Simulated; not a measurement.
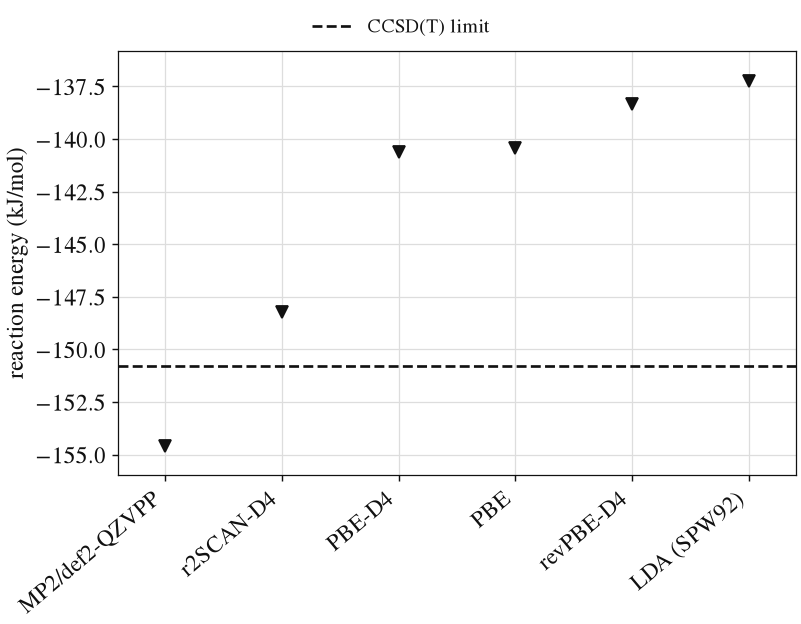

Electronic reaction energy of CH₃F₂In (F[CH2][InH][F]) + H₂Se ([SeH2]) → InH₂SeF ([F][InH][SeH]) + CH₃F (CF) (SMILES in brackets) at several levels (functionals in def2-TZVPP unless a basis is named), isolated molecules at PBE0-D4 triple-zeta geometries, minima by their frequencies, no zero-point or thermal terms. The line is frozen-core CCSD(T) at the basis limit (MP2 extrapolated from triple and quadruple zeta, plus CCSD(T) less MP2 in a smaller set). No dispersion term is added to PBE. The distance of MP2/def2-QZVPP to the limit includes basis error. Core potentials past Kr. The limit lies 4.9 kJ/mol from CCSD(T)/def2-TZVPP, so the line itself is uncertain by a part of that.

Question: Which level comes closest to the line (CCSD(T) limit), and which misses most?

Answer: Closest r2SCAN-D4 (−148.2 kJ/mol), against −150.8 kJ/mol; farthest LDA (SPW92) (−137.2 kJ/mol).

Question: Give the values.

Answer:
```tsv
level	kJ/mol	less CCSD(T) limit
MP2/def2-QZVPP	−154.6	−3.8
r2SCAN-D4	−148.2	2.6
PBE-D4	−140.6	10.2
PBE	−140.4	10.3
revPBE-D4	−138.3	12.5
LDA (SPW92)	−137.2	13.6
CCSD(T) limit	−150.8	0.0
```

Known limits of this run: no scalar relativity up to krypton; outer-core shells are correlated without core-valence functions, which makes the correlated values less sure; spin-orbit coupling is left out, and with In it can shift these values; one conformer of each flexible molecule.
